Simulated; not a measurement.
## Single-point calculation, with input and output: GeH₂

System: GeH₂, multiplicity 3, SMILES [H][Ge][H].
Method: HSE06/STO-3G, UKS.

The geometry is that of the parent species in another charge or spin state. The geometry comes from this level: GFN2-xTB.

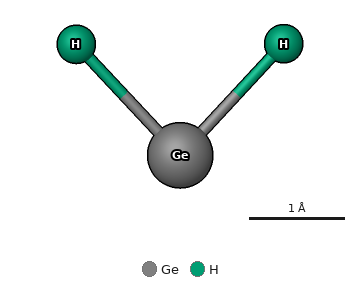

Fig. 1: The structure as given in the input (ball-and-stick view, seen on its broad side). Sticks mark near contacts. Bond lengths as drawn: Ge–H 1.61 Å.

Input
```yaml
crystal:
  periodic: [false, false, false]
  atoms:
    - {symbol: Ge, position_ang: [0.004590, -0.009050, -0.781020]}
    - {symbol: H, position_ang: [1.098840, -0.017820, 0.398440]}
    - {symbol: H, position_ang: [-1.103430, 0.026870, 0.382580]}
basis:
  gaussian:
    orbitals: STO-3G
magnetization:
  spin_polarized: true
  initial_magnetization: 2
total_charge: 0
accuracy: high
hamiltonian:
  xc: {name: HSE06}
```

Machine: 1 thread of Arm Neoverse V1, 24 GiB of memory available, shared host.

Launch command:
```bash
dft run in.yaml --threads 1 --pin off --max-ram 2610MiB --events-out events.jsonl --progress --plain --runs-dir runs
```

What the program printed
```
Functional definition: HSE06
  name "HSE06"
  parameter a = 0.25
  parameter omega = 0.11/bohr
  exchange = pbe_x - a*pbe_x_sr(omega) + a*exact_x_sr(omega)
  correlation = pbe_c
235 factors; integrals over basis functions are off by at most 1.3e-8 eV
40 factors; integrals over basis functions are off by at most 1.8e-9 eV
mean field evaluation 1: about -55878.8961 eV, gradient 2.9e1 eV
mean field evaluation 2: about -55884.6000 eV, gradient 2.1e1 eV
mean field evaluation 4: about -55888.1562 eV, gradient 4.0e0 eV
mean field evaluation 8: about -55888.5190 eV, gradient 9.3e-2 eV
mean field evaluation 16: about -55888.5061 eV, gradient 2.0e-4 eV
mean field evaluation 32: about -55883.3669 eV, gradient 1.9e-3 eV
mean field -55888.50612333 eV, -2053.8647174425 hartree, gradient 3.5e-8 eV, S^2 2.001697; 8 other end points of the search recorded, 0 dependent functions left out
reference -55888.50612500 eV, -2053.8647175036 hartree; 18, 16 occupied and 2, 4 virtual orbitals, 235 factors
Total energy: -55888.50612500 eV, -2053.8647175036 hartree
```

Summary

```json
{"quantity": "outcome", "value": "converged"}
{"quantity": "total energy", "value": "−2053.864718 hartree"}
{"quantity": "basis functions", "value": "20"}
{"quantity": "⟨S²⟩", "value": "2.002"}
{"quantity": "SCF solution under orbital rotations", "value": "stable"}
{"quantity": "wall time", "value": "3.6 s"}
{"quantity": "peak memory", "value": "0.11 GiB"}
```
